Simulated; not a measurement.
# BiB: how the settings move a single-point run

How sensitive is a single-point run of BiB to its settings? A reference run comes first, then six runs with altered input. The cell is built on a prototype (rocksalt) and needn't be the phase found in nature.

Method: reference: DFT, PBEsol, plane waves, PAW.

7 further runs of the same task are left out: 7 that didn't finish.

## (1) Starting point

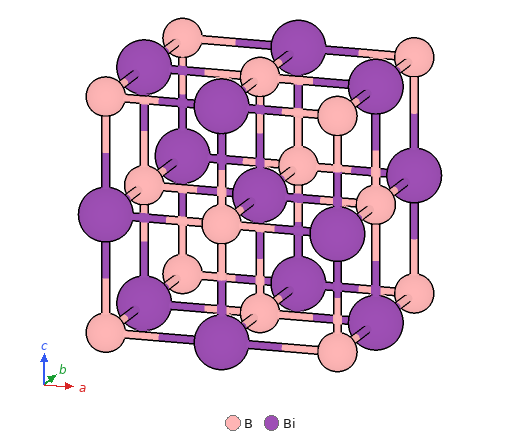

Start, viewed slightly off an axis; boron pink, bismuth purple. Atoms on the faces are drawn again on the opposite ones. The cell drawn here is the conventional one.

Structure file:

```
CELL_PARAMETERS angstrom
0.00000 2.62683 2.62683
2.62683 0.00000 2.62683
2.62683 2.62683 0.00000
ATOMIC_POSITIONS crystal
B 0.00000 0.00000 0.00000
Bi 0.50000 0.50000 0.50000
```

## (2) The reference run

File input.yaml:

```yaml
crystal:
  lattice:
    - [0.0, 2.6268329169, 2.6268329169]
    - [2.6268329169, 0.0, 2.6268329169]
    - [2.6268329169, 2.6268329169, 0.0]
  atoms:
    - { symbol: B, position: [0.0, 0.0, 0.0] }
    - { symbol: Bi, position: [0.5, 0.5, 0.5] }
kpoints:
  mp_grid: { grid: [6, 6, 6] }
hamiltonian:
  xc: pbesol
scf:
  occupations: { method: fermi_dirac, width: 0.02 }
  n_extra_bands: 4
output:
  forces: true
  stress: true
  eigenvalues: true
  write_density: true
  write_potential: true
  elf: true
  volumetric_format: npy
```

On the command line:

```console
$ dft run input.yaml --threads 4 --pin off --max-ram 3686MiB --backend cpu --events-out ev --progress --plain --runs-dir out
```

The log of the run, shortened:

```text
Warning: RAYON_NUM_THREADS=4 ignored (pool sized by the plan → 4); use --threads N
scf.n_extra_bands = 4 over 9 filled bands (N_el = 18.0): the run solves 13 bands
[...]
Pseudopotentials: kind: paw
Pseudopotential: B, paw, valence charge 3, recommended cutoff 420 eV (normal), B.paw
Pseudopotential: Bi, paw, valence charge 15, recommended cutoff 420 eV (normal), Bi.paw
Functional definition: PBEsol
[...]
Crystal: 2 atoms, lattice volume = 36.252 Å³
Basis set: ecut = 420 eV, 725 PW (Γ), exchange–correlation on 50×50×50 points (8 copies of the dense FFT grid, shifted against one another)
Bands: 13, of which v1, the nominal top of the filled ones, is band 9 counted from 1 (8 counted from 0)
Symmetry: 48 space group operations
Space group: Fm-3m (ITA 225), of the structure as read, at distance tolerance 3.3e-5 Å
k-points: 16 of 216
[...]
SCF iter   1: F=—  HF=-12392.345786 eV  |F-HF|=—  |Δ(HF+E_count)|=         —  Δρ=5.45e-3  dr2=1.80e-2  ethr=1.77e-3  ⟨swp⟩=5.8  Hψ=1069  notcnv=0
[...]
SCF iter   6: F=-12392.339817 eV  HF=-12392.339817 eV  |F-HF|=1.27e-11  |Δ(HF+E_count)|=   2.09e-8  Δρ=1.49e-6  dr2=4.64e-10  ethr=3.27e-10  ⟨swp⟩=7.1  Hψ=1367  notcnv=0
[...]
SCF converged after 6 iterations
Free energy (F): -12392.339817 eV
[...]
E sigma→0 (E₀):  -12392.338789 eV
Entropy (-TS):   -0.002056 eV (-1.028 meV/atom)
Fermi energy:    12.074429 eV
[...]
--- Forces (eV/Å), atoms counted from 1 ---
  atom   1  B     -0.00000000     0.00000000     0.00000000
  atom   2  Bi     0.00000000    -0.00000000     0.00000000
[...]
--- Stress (GPa, compression-positive) ---
       -2.090963       0.000000       0.000000
       -0.000000      -2.090963       0.000000
       -0.000000      -0.000000      -2.090963
  P = ⅓ Tr σ = -2.0910 GPa (-20.910 kbar)
--- Band table (eV; the first three rows and the last of 16) ---
  k-point 0: bands = ["-10.7068", "-10.7068", "-10.7068", "-10.6786", "-10.6786", "-2.1684", "11.9746", "11.9746", "11.9746", "12.2229", "18.6475", "18.6475", "18.6475"]
[...]
```

Wall time 0.61 s (4 threads of an x86-64 CPU, shared host); peak memory 0.36 GiB.

## (3) Changing settings: occupations.method methfessel_paxton, occupations.width 0.5

Edit input.yaml of step 2 so:

```diff
@@ -13,3 +13,3 @@
 scf:
-  occupations: { method: fermi_dirac, width: 0.02 }
+  occupations: { method: methfessel_paxton, width: 0.5 }
   n_extra_bands: 4
@@ -19,5 +19 @@
   eigenvalues: true
-  write_density: true
-  write_potential: true
-  elf: true
-  volumetric_format: npy
```

On the command line:

```console
$ dft run input.yaml --threads 4 --pin off --max-ram 3686MiB --backend cpu --events-out ev --progress --plain --runs-dir out
```

The log of the run, shortened:

```text
Warning: RAYON_NUM_THREADS=4 ignored (pool sized by the plan → 4); use --threads N
scf.n_extra_bands = 4 over 9 filled bands (N_el = 18.0): the run solves 13 bands
[...]
Pseudopotentials: kind: paw
Pseudopotential: B, paw, valence charge 3, recommended cutoff 420 eV (normal), B.paw
Pseudopotential: Bi, paw, valence charge 15, recommended cutoff 420 eV (normal), Bi.paw
Functional definition: PBEsol
[...]
Crystal: 2 atoms, lattice volume = 36.252 Å³
Basis set: ecut = 420 eV, 725 PW (Γ), exchange–correlation on 50×50×50 points (8 copies of the dense FFT grid, shifted against one another)
Bands: 13, of which v1, the nominal top of the filled ones, is band 9 counted from 1 (8 counted from 0)
Symmetry: 48 space group operations
Space group: Fm-3m (ITA 225), of the structure as read, at distance tolerance 3.3e-5 Å
k-points: 16 of 216
[...]
SCF converged after 6 iterations
Stability not checked: this state was not tested for a lower state beside it, because cold or Methfessel-Paxton smearing, or corrected tetrahedra, fill the levels in a way that the test cannot read (fill_not_monotonic; see scf.lower_state_search)
Free energy (F): -12392.337187 eV
[...]
E sigma→0 (E₀):  -12392.334234 eV
Entropy (-TS):   -0.011814 eV (-5.907 meV/atom)
Fermi energy:    12.066061 eV
[...]
--- Forces (eV/Å), atoms counted from 1 ---
  atom   1  B     -0.00000000     0.00000000    -0.00000000
  atom   2  Bi     0.00000000    -0.00000000     0.00000000
[...]
--- Stress (GPa, compression-positive) ---
       -1.896112       0.000000      -0.000000
        0.000000      -1.896112       0.000000
       -0.000000       0.000000      -1.896112
  P = ⅓ Tr σ = -1.8961 GPa (-18.961 kbar)
--- Band table (eV; the first three rows and the last of 16) ---
  k-point 0: bands = ["-10.7005", "-10.7005", "-10.7005", "-10.6723", "-10.6723", "-2.1669", "11.9742", "11.9742", "11.9742", "12.2229", "18.6488", "18.6488", "18.6488"]
[...]
```

It took 0.45 s on 4 threads of an x86-64 CPU, shared host; peak memory 0.35 GiB.

Changing the smearing moves the energy by +2.3 meV/atom (σ→0 values).

## (4) A run with other settings

Edit input.yaml of step 2 so:

```diff
@@ -13,3 +13,3 @@
 scf:
-  occupations: { method: fermi_dirac, width: 0.02 }
+  occupations: { method: fixed }
   n_extra_bands: 4
@@ -19,5 +19 @@
   eigenvalues: true
-  write_density: true
-  write_potential: true
-  elf: true
-  volumetric_format: npy
```

On the command line:

```console
$ dft run input.yaml --threads 4 --pin off --max-ram 3686MiB --backend cpu --events-out ev --progress --plain --runs-dir out
```

The log of the run, shortened:

```text
Warning: RAYON_NUM_THREADS=4 ignored (pool sized by the plan → 4); use --threads N
scf.n_extra_bands = 4 over 9 filled bands (N_el = 18.0): the run solves 13 bands
[...]
Pseudopotentials: kind: paw
Pseudopotential: B, paw, valence charge 3, recommended cutoff 420 eV (normal), B.paw
Pseudopotential: Bi, paw, valence charge 15, recommended cutoff 420 eV (normal), Bi.paw
Functional definition: PBEsol
[...]
Crystal: 2 atoms, lattice volume = 36.252 Å³
Basis set: ecut = 420 eV, 725 PW (Γ), exchange–correlation on 50×50×50 points (8 copies of the dense FFT grid, shifted against one another)
Bands: 13, of which v1, the nominal top of the filled ones, is band 9 counted from 1 (8 counted from 0)
Symmetry: 48 space group operations
Space group: Fm-3m (ITA 225), of the structure as read, at distance tolerance 3.3e-5 Å
k-points: 16 of 216
[...]
SCF iter   1: F=—  HF=-12391.389928 eV  |F-HF|=—  |Δ(HF+E_count)|=         —  Δρ=2.81e-3  dr2=1.89e-3  ethr=1.77e-3  ⟨swp⟩=4.0  Hψ=943  notcnv=0  defer=21
[...]
SCF iter   7: F=-12391.388859 eV  HF=-12391.388859 eV  |F-HF|=1.19e-8  |Δ(HF+E_count)|=   2.71e-7  Δρ=5.50e-6  dr2=1.09e-8  ethr=5.56e-10  ⟨swp⟩=5.9  Hψ=1142  notcnv=0
WARN: a fill by count may have filled part of one level: at k-index 12 the highest filled band, 9.169748 eV, and the lowest empty band, 9.169748 eV, stand 3.553e-15 eV apart, within the solve's uncertainty, 3.162e-4 eV. If they are one level, whatever splits it, however little, can move [...]
SCF converged after 7 iterations
Free energy (F): -12391.388859 eV
[...]
E sigma→0 (E₀):  -12391.388859 eV
Fermi energy:    13.296192 eV
[...]
--- Forces (eV/Å), atoms counted from 1 ---
  atom   1  B     -0.00000000     0.00000000     0.00000000
  atom   2  Bi     0.00000000     0.00000000     0.00000000
[...]
--- Stress (GPa, compression-positive) ---
       -2.345066      -0.000000      -0.000000
       -0.000000      -2.345066       0.000000
       -0.000000      -0.000000      -2.345066
  P = ⅓ Tr σ = -2.3451 GPa (-23.451 kbar)
--- Band table (eV; the first three rows and the last of 16) ---
  k-point 0: bands = ["-10.7488", "-10.7488", "-10.7488", "-10.7121", "-10.7121", "-2.1615", "12.0371", "12.0371", "12.0371", "12.2991", "18.6619", "18.6619", "18.6619"]
[...]
```

It took 0.49 s on 4 threads of an x86-64 CPU, shared host; peak memory 0.35 GiB.

## (5) Can this result be trusted?

The program finished normally, with warnings (band overlap at count, metallic iterate, unresolved pair at count). Its log warns: «a fill by count may have filled part of one level: at k-index 12 the highest filled band, 9.169748 eV, and the lowest empty band, 9.169748 eV, stand 3.553e-15 eV apart ...»

In the input, scf.occupations.method is fixed; scf.occupations.width is missing. The risk: fixed occupations where they can't hold. The run converged, but that does not make its result sound.

To undo it: set scf.occupations.method to fermi_dirac and scf.occupations.width to 0.02.

Changing the smearing moves the energy by +475.0 meV/atom (σ→0 values).

## (6) Changed: dispersion d3bj

Edit input.yaml of step 2 so:

```diff
@@ -12,2 +12,3 @@
   xc: pbesol
+  dispersion: d3bj
 scf:
@@ -19,5 +20 @@
   eigenvalues: true
-  write_density: true
-  write_potential: true
-  elf: true
-  volumetric_format: npy
```

On the command line:

```console
$ dft run input.yaml --threads 4 --pin off --max-ram 3686MiB --backend cpu --events-out ev --progress --plain --runs-dir out
```

The log of the run, shortened:

```text
Warning: RAYON_NUM_THREADS=4 ignored (pool sized by the plan → 4); use --threads N
scf.n_extra_bands = 4 over 9 filled bands (N_el = 18.0): the run solves 13 bands
[...]
Pseudopotentials: kind: paw
Pseudopotential: B, paw, valence charge 3, recommended cutoff 420 eV (normal), B.paw
Pseudopotential: Bi, paw, valence charge 15, recommended cutoff 420 eV (normal), Bi.paw
Functional definition: PBEsol
[...]
Crystal: 2 atoms, lattice volume = 36.252 Å³
Basis set: ecut = 420 eV, 725 PW (Γ), exchange–correlation on 50×50×50 points (8 copies of the dense FFT grid, shifted against one another)
Bands: 13, of which v1, the nominal top of the filled ones, is band 9 counted from 1 (8 counted from 0)
Symmetry: 48 space group operations
Space group: Fm-3m (ITA 225), of the structure as read, at distance tolerance 3.3e-5 Å
k-points: 16 of 216
[...]
SCF iter   1: F=—  HF=-12393.064478 eV  |F-HF|=—  |Δ(HF+E_count)|=         —  Δρ=5.45e-3  dr2=1.80e-2  ethr=1.77e-3  ⟨swp⟩=5.8  Hψ=1069  notcnv=0
[...]
SCF iter   6: F=-12393.058510 eV  HF=-12393.058510 eV  |F-HF|=1.64e-11  |Δ(HF+E_count)|=   2.04e-8  Δρ=1.49e-6  dr2=4.63e-10  ethr=3.27e-10  ⟨swp⟩=3.5  Hψ=912  notcnv=0
[...]
SCF converged after 6 iterations
Free energy (F): -12393.058510 eV
[...]
E sigma→0 (E₀):  -12393.057482 eV
Entropy (-TS):   -0.002056 eV (-1.028 meV/atom)
Fermi energy:    12.074429 eV
[...]
--- Forces (eV/Å), atoms counted from 1 ---
  atom   1  B     -0.00000000     0.00000000     0.00000000
  atom   2  Bi     0.00000000    -0.00000000    -0.00000000
[...]
--- Stress (GPa, compression-positive) ---
       -5.416747       0.000000       0.000000
       -0.000000      -5.416747       0.000000
        0.000000       0.000000      -5.416747
  P = ⅓ Tr σ = -5.4167 GPa (-54.167 kbar)
--- Band table (eV; the first three rows and the last of 16) ---
  k-point 0: bands = ["-10.7068", "-10.7068", "-10.7068", "-10.6786", "-10.6786", "-2.1684", "11.9746", "11.9746", "11.9746", "12.2229", "18.6475", "18.6475", "18.6475"]
[...]
```

Run time: 0.44 s. Hardware: 4 threads of an x86-64 CPU, shared host; peak memory 0.35 GiB.

The energy moves by -359.3 meV/atom, nearly all of it the dispersion term itself (-359.3 meV/atom); that offset belongs to the model and is no gain or loss of stability; the pressure goes from -2.1 to -5.4 GPa.

(Continued in part 2 of 2.)
